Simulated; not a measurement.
**Ti5Si: single-point calculation**

The run: single-point calculation of Ti5Si (I4/mmm, 12 atoms in the cell). Method and program: DFT PBE, scalar-relativistic, plane waves, PAW, no spin polarisation.

The structure was made by a generator, so it may or may not be a known phase. Figures and captions count atoms from 1; the log counts them from 0 in places.

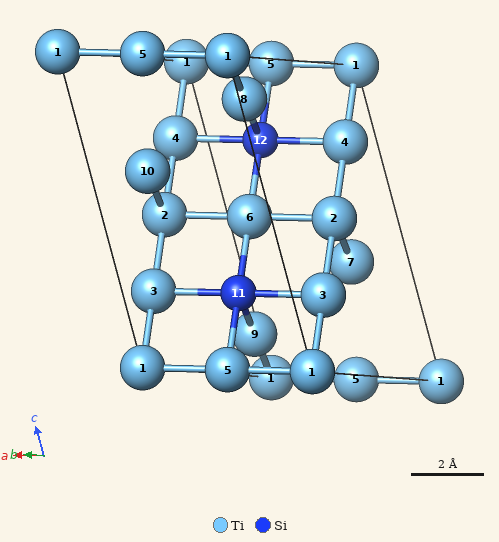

**Figure 1.** The input geometry (ball-and-stick view of the cell of the calculation, seen at an oblique angle; atoms are numbered from 1 in the order of the input). Near neighbours in the crystal (not all of them lie inside the picture): Ti has 6 Ti at 2.43 to 2.54 Å; Ti has 2 Si at 2.43 Å and 2 Ti at 2.43 Å; Ti has 1 Si at 2.40 Å and 1 Ti at 2.54 Å; Si has 6 Ti at 2.40 to 2.43 Å.

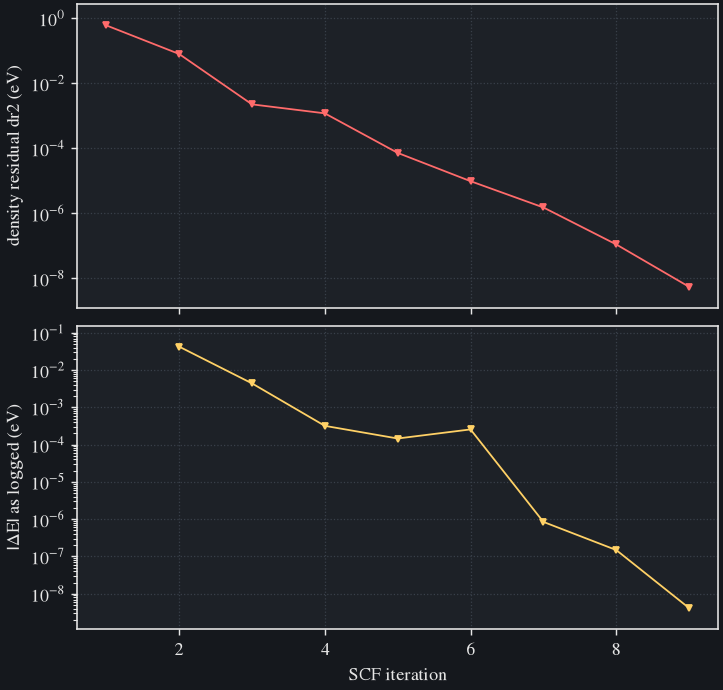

**Figure 2.** Convergence of the self-consistent field: density residual dr2 and size of the energy change against the SCF iteration. The residual falls at every step.

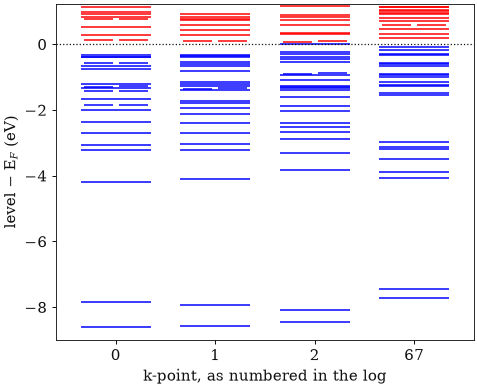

**Figure 3.** Kohn–Sham levels near the Fermi level (dotted) at the few k-points that the log prints; levels within 0.02 eV of each other stand side by side. The system is metallic on the full mesh.

The input that produced these results follows, with the program's output.

Input:
```yaml
crystal:
  lattice:
    - [-4.8665876592, 0.0, 0.0]
    - [-2.4332938296, -2.4332938296, 4.9366846058]
    - [-2.4332938296, 7.2998814888, 4.9366846058]
  atoms:
    - { symbol: Ti, position: [1.0, 0.0, 0.0] }
    - { symbol: Ti, position: [0.0, 0.5, 0.5] }
    - { symbol: Ti, position: [1.0, 0.75, 0.25] }
    - { symbol: Ti, position: [1.0, 0.25, 0.75] }
    - { symbol: Ti, position: [0.5, 0.0, 0.0] }
    - { symbol: Ti, position: [0.5, 0.5, 0.5] }
    - { symbol: Ti, position: [0.2572907137, 0.1140639294, 0.3713546431] }
    - { symbol: Ti, position: [0.2572907137, 0.6140639294, 0.8713546431] }
    - { symbol: Ti, position: [0.7427092863, 0.3859360706, 0.1286453569] }
    - { symbol: Ti, position: [0.7427092863, 0.8859360706, 0.6286453569] }
    - { symbol: Si, position: [0.5, 0.75, 0.25] }
    - { symbol: Si, position: [0.5, 0.25, 0.75] }
basis:
  ecutwfc: 420
kpoints:
  mp_grid: { grid: [6, 6, 6] }
hamiltonian:
  xc: pbe
scf:
  occupations: { method: gaussian, width: 0.2 }
  lower_state_search: "off"
output:
  forces: true
  stress: true
  eigenvalues: true
```

Run as:
```bash
dft run input.yaml --threads 1 --pin off --max-ram 2560MiB --backend cpu --events-out ev --progress --plain --runs-dir out
```

What the program printed:
```
Engine: dft, x86_64-unknown-linux-gnu
Pseudopotentials: kind: paw
Pseudopotential: Ti, paw, valence charge 12, recommended cutoff 420 eV (normal), Ti.paw
Pseudopotential: Si, paw, valence charge 4, recommended cutoff 420 eV (normal), Si.paw
Functional definition: PBE
  parameter kappa = 0.804
  parameter beta = 0.06672455060314922
  exchange = pbe_x(kappa = kappa, mu = beta*pi^2/3)
  correlation = pbe_c(beta = beta)
Crystal: 12 atoms, lattice volume = 233.838 Å³
Basis set: ecut = 420 eV, 4551 PW (Γ), exchange–correlation on 72×90×128 points (8 copies of the dense FFT grid, shifted against one another)
Bands: 77, of which v1, the nominal top of the filled ones, is band 64 counted from 1 (63 counted from 0)
Symmetry: 8 space group operations
Space group: I4/mmm (ITA 139), of the structure as read, at distance tolerance 6.2e-5 Å
k-points: 68 of 216
Non-local potential: Ti, projectors of the file, l = 0: 3, l = 1: 2, l = 2: 3, l = 3: 1
Non-local potential: Si, projectors of the file, l = 0: 2, l = 1: 2, l = 2: 2
PAW form: soft (Blöchl's): semilocal exchange-correlation on the pseudo side does not see the compensation charge
PAW one-centre angular grid: Ti, 590 points (default); XC on 64 Gauss nodes
PAW one-centre angular grid: Si, 110 points (default); XC on 64 Gauss nodes
Initial density: superposition of atomic densities (neutral atoms: chi_scale 0, normalization atom), corrected by the library's trained network
Initial wavefunctions: pseudopotential atomic-orbital guess
Functional: x = pbe(κ = 0.804, μ = 0.2195149727645171), c = pbe(β = 0.06672455060314922)
SCF iter   1: F=—  HF=-26262.020988 eV  |F-HF|=—  |Δ(HF+E_count)|=         —  Δρ=1.22e-2  dr2=6.04e-1  ethr=1.77e-3  ⟨swp⟩=6.3  Hψ=21414  notcnv=0
preconditioner: auto → Kerker (q_TF=auto, 2.468 Å⁻¹)  [metal: Δε(μ)=0.006 eV  Ē_g=2.900 eV  σ=0.200 eV  W_gap=0.02  n_scr=58 (ndim 8)  ℏωp=16.8 eV  f_vac=0.000  D(μ)=13.29/eV (n_scr^D=126)]
SCF iter   2: F=—  HF=-26261.978430 eV  |F-HF|=—  |Δ(HF+E_count)|=   4.26e-2  Δρ=4.78e-3  dr2=7.97e-2  ethr=4.72e-4  ⟨swp⟩=1.0  Hψ=6052  notcnv=0  defer=2
SCF iter   3: F=—  HF=-26261.974027 eV  |F-HF|=—  |Δ(HF+E_count)|=   4.40e-3  Δρ=1.05e-3  dr2=2.25e-3  ethr=6.22e-5  ⟨swp⟩=2.0  Hψ=6125  notcnv=0  defer=2
SCF iter   4: F=—  HF=-26261.974346 eV  |F-HF|=—  |Δ(HF+E_count)|=   3.19e-4  Δρ=6.13e-4  dr2=1.19e-3  ethr=1.76e-6  ⟨swp⟩=2.8  Hψ=10092  notcnv=0  defer=2
SCF iter   5: F=—  HF=-26261.974200 eV  |F-HF|=—  |Δ(HF+E_count)|=   1.46e-4  Δρ=1.48e-4  dr2=7.24e-5  ethr=9.32e-7  ⟨swp⟩=2.0  Hψ=6592  notcnv=0  defer=2
SCF iter   6: F=—  HF=-26261.973944 eV  |F-HF|=—  |Δ(HF+E_count)|=   2.56e-4  Δρ=5.39e-5  dr2=9.77e-6  ethr=5.65e-8  ⟨swp⟩=2.0  Hψ=6447  notcnv=0  defer=2
SCF iter   7: F=—  HF=-26261.973944 eV  |F-HF|=—  |Δ(HF+E_count)|=   8.47e-7  Δρ=1.96e-5  dr2=1.52e-6  ethr=7.63e-9  ⟨swp⟩=2.0  Hψ=6654  notcnv=0  defer=2
SCF iter   8: F=—  HF=-26261.973943 eV  |F-HF|=—  |Δ(HF+E_count)|=   1.49e-7  Δρ=5.80e-6  dr2=1.11e-7  ethr=1.19e-9  ⟨swp⟩=2.0  Hψ=6523  notcnv=0  defer=2
SCF iter   9: F=-26261.973943 eV  HF=-26261.973943 eV  |F-HF|=1.95e-9  |Δ(HF+E_count)|=   4.14e-9  Δρ=1.53e-6  dr2=5.52e-9  ethr=7.81e-11  ⟨swp⟩=8.3  Hψ=18855  notcnv=0
SCF 1 converged in 9 iterations: F = -26261.973943 eV  dr2 = 5.52e-9
  greatest PAW one-centre occupation: 0.999 electrons in one spin orbital (limit 2), on the Ti atom at site 9 (counted from 0), in its partial waves of l = 0
SCF converged after 9 iterations
Free energy (F): -26261.973943 eV
Harris-Foulkes:  -26261.973943 eV  (|F-HF|=1.95e-9)
Internal energy: -26261.707072 eV  (E = F + TS)
E sigma→0 (E₀):  -26261.840508 eV
Entropy (-TS):   -0.266871 eV (-22.239 meV/atom)
Fermi energy:    10.454664 eV
--- Per-component energies (eV) ---
  E_band       = -1869.284192
  E_kinetic    = 2810.156764
  E_local      = -10383.323129  (includes V_loc(G=0)·N_el)
  E_nonlocal   = 150.173356
  E_hartree    = 4294.348133
  E_xc         = -1082.147805
  E_vxc        = -1308.869924  (∫ρ·V_xc dr)
  E_paw        = -11509.615389  (= ΣΔE_a)
  E_vpaw       = -1726.124570  (= ΣTr[D̂ρ^β])
  E_aug_tail   = 0.001211  (compensation charges beyond the density's cutoff)
  E_ewald      = -10541.300213
  E_smearing   = -0.266871  (= −TS)
  E_closure    = 0.000000  (closes the sum)
  Σ components = -26261.973943   (vs F -26261.973943, Δ=0.00e0)
--- Forces (eV/Å), atoms counted from 1 ---
  atom   1  Ti    -0.00000000    -0.00000000    -0.00000000
  atom   2  Ti    -0.00000000     0.00000000    -0.00000000
  atom   3  Ti     0.00000000     0.00000000     0.00000000
  atom   4  Ti     0.00000000     0.00000000     0.00000000
  atom   5  Ti    -0.00000000     0.00000000    -0.00000000
  atom   6  Ti    -0.00000000     0.00000000    -0.00000000
  atom   7  Ti    -0.00000000     0.00018999    -0.00147527
  atom   8  Ti    -0.00000000     0.00018999    -0.00147527
  atom   9  Ti     0.00000000    -0.00018999     0.00147527
  atom  10  Ti     0.00000000    -0.00018999     0.00147527
  atom  11  Si     0.00000000     0.00000000     0.00000000
  atom  12  Si     0.00000000     0.00000000     0.00000000
  max |Σ_I F_I| component: 6.94e-18 eV/Å
--- Stress (GPa, compression-positive) ---
        0.408266       0.000000      -0.000000
        0.000000       0.130960       0.001967
       -0.000000       0.001967      -0.040912
  P = ⅓ Tr σ = 0.1661 GPa (1.661 kbar)
--- Band table (eV; the first three rows and the last of 68) ---
  k-point 0: bands = ["-46.6874", "-46.6826", "-46.6799", "-46.6755", "-46.0988", "-46.0720", "-46.0369", "-46.0342", "-45.3785", "-45.3501", "-23.0197", "-23.0194", "-23.0108", "-22.9972", "-22.9945", "-22.9938", "-22.9858", "-22.9839", "-22.9332", "-22.9173", "-22.9141", "-22.9070", "-22.9017", "-22.7968", "-22.7917", "-22.3871", "-22.3830", "-22.3700", "-22.3663", "-22.3649", "-22.3525", "-22.3461", "-22.3355", "-22.3352", "-21.8551", "-21.5197", "-21.5107", "-21.2793", "-21.2749", "-21.2666", "1.8401", "2.5989", "6.2595", "7.2491", "7.3895", "7.7437", "8.0982", "8.4506", "8.5947", "8.5953", "8.7866", "9.0325", "9.0375", "9.1150", "9.1657", "9.1749", "9.2469", "9.6867", "9.7956", "9.8769", "9.8930", "10.0573", "10.0816", "10.1248", "10.5731", "10.5748", "10.7321", "10.9814", "11.2236", "11.2236", "11.2983", "11.3812", "11.4355", "11.5823", "11.7830", "11.7963", "11.9365"]
  k-point 1: bands = ["-46.6872", "-46.6833", "-46.6793", "-46.6756", "-46.0972", "-46.0740", "-46.0366", "-46.0343", "-45.3765", "-45.3519", "-23.0193", "-23.0191", "-23.0119", "-23.0030", "-22.9927", "-22.9888", "-22.9859", "-22.9801", "-22.9321", "-22.9182", "-22.9133", "-22.9026", "-22.8878", "-22.7968", "-22.7919", "-22.4474", "-22.3865", "-22.3833", "-22.3660", "-22.3649", "-22.3454", "-22.3417", "-22.3362", "-22.3354", "-21.7850", "-21.5191", "-21.5113", "-21.2938", "-21.2790", "-21.2752", "1.8809", "2.5332", "6.3662", "7.2301", "7.4303", "7.7558", "8.0436", "8.3403", "8.5108", "8.6805", "8.7172", "9.0520", "9.0966", "9.1102", "9.1761", "9.2417", "9.3006", "9.6392", "9.7919", "9.8424", "9.9205", "10.0683", "10.1104", "10.1328", "10.5457", "10.5641", "10.7484", "10.8767", "11.0479", "11.2020", "11.2335", "11.2805", "11.3828", "11.7328", "11.7423", "11.8301", "11.9028"]
  k-point 2: bands = ["-46.6866", "-46.6845", "-46.6781", "-46.6762", "-46.0926", "-46.0792", "-46.0359", "-46.0346", "-45.3712", "-45.3570", "-23.0181", "-23.0176", "-23.0142", "-23.0092", "-22.9903", "-22.9866", "-22.9827", "-22.9768", "-22.9289", "-22.9209", "-22.9112", "-22.9050", "-22.8264", "-22.7967", "-22.7909", "-22.5831", "-22.3860", "-22.3841", "-22.3656", "-22.3649", "-22.3434", "-22.3386", "-22.3381", "-22.3361", "-21.6413", "-21.5175", "-21.5130", "-21.3723", "-21.2782", "-21.2760", "1.9975", "2.3689", "6.6338", "7.1425", "7.5565", "7.7927", "7.9441", "8.0719", "8.4246", "8.5714", "8.8489", "9.0484", "9.1297", "9.1607", "9.1853", "9.3554", "9.5226", "9.5621", "9.5717", "9.9004", "10.0121", "10.0680", "10.1580", "10.2051", "10.4591", "10.5287", "10.5402", "10.7524", "10.8055", "11.0520", "11.1953", "11.2964", "11.3531", "11.6315", "11.8441", "11.9423", "12.0562"]
  k-point 67: bands = ["-46.6826", "-46.6826", "-46.6799", "-46.6798", "-46.0573", "-46.0453", "-46.0452", "-46.0438", "-45.4014", "-45.3857", "-23.0241", "-23.0239", "-23.0148", "-23.0118", "-22.9818", "-22.9786", "-22.9682", "-22.9661", "-22.9159", "-22.9120", "-22.8109", "-22.8020", "-22.7953", "-22.5666", "-22.3921", "-22.3827", "-22.3805", "-22.3803", "-22.3701", "-22.3679", "-22.3630", "-22.3615", "-22.3307", "-22.3097", "-21.8795", "-21.8675", "-21.6520", "-21.5278", "-21.5222", "-21.3778", "2.7189", "2.9976", "6.3721", "6.5729", "6.9492", "7.2754", "7.3278", "7.4938", "8.9006", "8.9602", "9.1696", "9.2296", "9.3155", "9.4539", "9.5234", "9.5562", "9.7963", "9.8450", "9.8689", "10.1387", "10.1628", "10.2732", "10.3660", "10.6360", "10.7679", "10.9256", "11.0352", "11.0548", "11.1471", "11.2468", "11.3793", "11.4166", "11.4587", "11.4889", "11.5744", "11.5983", "11.7369"]
```

Key numbers:

- outcome: converged
- space group (tolerance 0.01 Å): I4/mmm (139)
- electrons treated: 128
- free energy: −26261.9739 eV
- Fermi energy: 10.455 eV
- gap on the k-point mesh: none (metallic)
- pressure: 0.17 GPa
- largest force (length of the vector): 0.001 eV/Å
- hardware: 1 thread of AMD EPYC (Zen 5), 64 GiB of memory available, shared host
- wall time: 24 s
- peak memory: 1.1 GiB
